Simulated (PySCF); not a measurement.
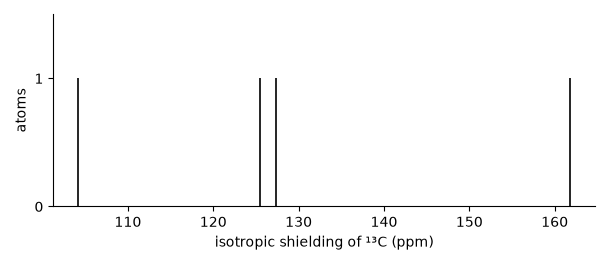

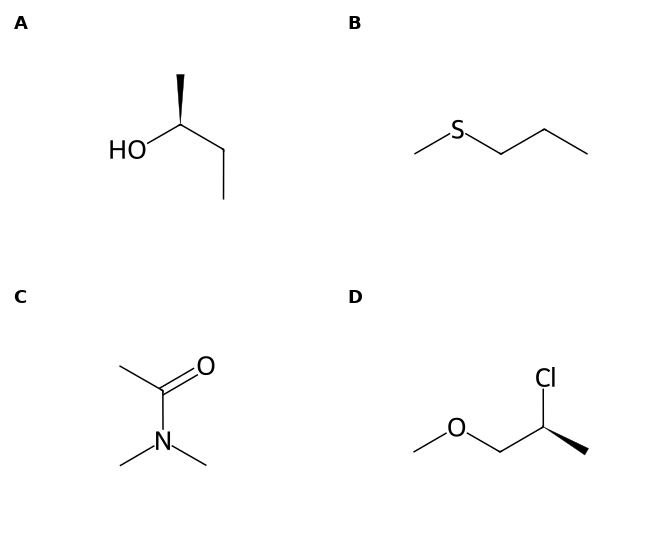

The sticks are computed shieldings of one of the molecules, for one fixed geometry (GFN2-xTB) with near-equal lines merged to their mean. Low shielding means a high chemical shift. Method: GIAO PBE0/pcSseg-1 NMR shielding, non-relativistic, gas phase (PySCF 2.14.0).

Match the spectrum to a structure.

D, `COC[C@H](C)Cl`. Its 4 C atoms give lines at 104.1, 125.5, 127.4, 161.8 ppm.

Cost: 4 timed runs behind this (PBE0/pcSseg-1 NMR shielding; inputs of 15 atoms) needed 12 to 15 s of wall time each, on one thread (processor not recorded).
